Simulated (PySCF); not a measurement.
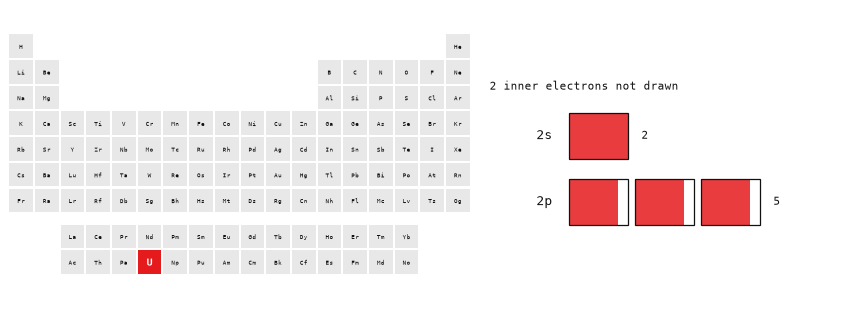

Left, the place of uranium in the periodic table; right, the outer shells of the nominal configuration: a box for each of the 2l + 1 orbitals, shaded by the share of the shell that is filled, with the electron count at the right.

Run report: U⁸³⁺, atomic calculation

U⁸³⁺, configuration 1s2 2s2 2p5, multiplicity 2. Computed at this level: unrestricted PBE, even-tempered 18s13p5d5f4g, spin-free X2C-1e, Gaussian nucleus (PySCF).

**Results in brief**

- outcome: converged
- total energy: −17143.5028 hartree
- ⟨S²⟩: 0.750
- ⟨L²⟩: 2.00
- SCF iterations: 3
- hardware: 1 CPU thread, shared host
- CPU time: 0.51 s (integrals apart)

**The input**
```python
from pyscf import gto, scf, dft, mp, cc
mol = gto.M(atom="U 0 0 0", charge=83, spin=1, symmetry="D2h",
            basis=gto.etbs([(0, 18, 70, 2.2), (1, 13, 91, 2.2), (2, 5, 350, 2.4), (3, 5, 520, 2.4), (4, 4, 780, 2.4)]),
            nucmod="G")
mf = dft.UKS(mol, xc="PBE").sfx2c1e()
mf.irrep_nelec = {'Ag': (2, 2), 'B1u': (1, 1), 'B2u': (1, 1), 'B3u': (1, 0)}
mf.kernel()
```

The script is an equivalent of what the driver set up; the driver started from orbitals of its own, so the log can be shorter than this script's would be, and it computed the properties (radii, ⟨L²⟩, response) afterwards. It held the occupations shell by shell, which the script's counts by irreducible representation don't always enforce.

**The program's output (extracts)**
```
damping factor = 0
level_shift factor = 0
DIIS = <class 'pyscf.scf.diis.CDIIS'>
diis_start_cycle = 1
diis_space = 10
diis_damp = 0
SCF conv_tol = 1e-09
SCF conv_tol_grad = None
number electrons alpha = 5  beta = 4
XC functionals = PBE
    J. P. Perdew, K. Burke, and M. Ernzerhof.,  Phys. Rev. Lett. 77, 3865 (1996)
    J. P. Perdew, K. Burke, and M. Ernzerhof.,  Phys. Rev. Lett. 78, 1396 (1997)
    J. P. Perdew, K. Burke, and M. Ernzerhof.,  Phys. Rev. Lett. 77, 3865 (1996)
    J. P. Perdew, K. Burke, and M. Ernzerhof.,  Phys. Rev. Lett. 78, 1396 (1997)
cycle= 1 E= -17143.5027681915  delta_E= -0.0229  |g|= 0.0379  |ddm|= 0.00472
cycle= 2 E= -17143.5027684649  delta_E= -2.73e-07  |g|= 0.000391  |ddm|= 1.99e-05
cycle= 3 E= -17143.5027684649  delta_E= -3.64e-12  |g|= 4.08e-06  |ddm|= 1.35e-07
converged SCF energy = -17143.5027684649  <S^2> = 0.75000368  2S+1 = 2.0000037
```

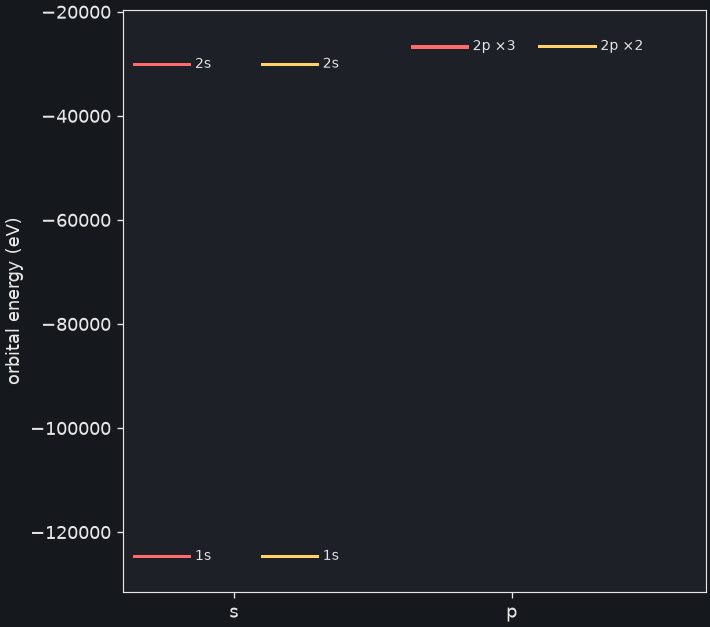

Orbital energies of the mean field, from the top down to −124.7 keV, by angular momentum, α spin at the left of each column and β at the right; ×n counts the orbitals under one label. The highest filled orbital is 2p β at −26.63 keV, the lowest empty one p β at −26.61 keV.
